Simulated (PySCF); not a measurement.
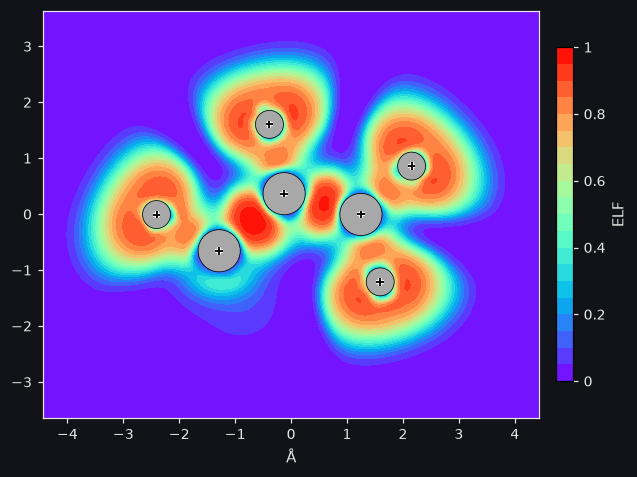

The electron localisation function on a plane through atoms (crosses mark nuclei in the plane; grey discs cover the cores).

These are results of DFT single point, gas phase, functional wB97X (PySCF), not measurements.

Candidates:
A. C$_{3}$F$_{6}$ (SMILES F[C](F)C(=[F+])C(F)(F)F) (charge +1, doublet)
B. CH$_{10}$BNOSi$_{2}$ (SMILES COBN([SiH3])[SiH3])
C. C$_{3}$H$_{9}$P (SMILES CP(C)C)

### Which system is this?

Candidate A: C$_{3}$F$_{6}$ on the plane of atoms F1, C2 and C4, which holds F and C. C–F (1.25 Å): the ELF peaks at about 0.85 between the atoms (a shared but strongly polarised pair). C–C (1.42 Å): the ELF peaks at about 0.95 between the atoms: a covalent bond.

Timing: 3 timed runs behind this (inputs of 9 to 16 atoms) took 7.5 to 46 s of wall time each, on one thread of various AMD EPYC and Arm Neoverse processors. The hosts were shared, so the times are rough.
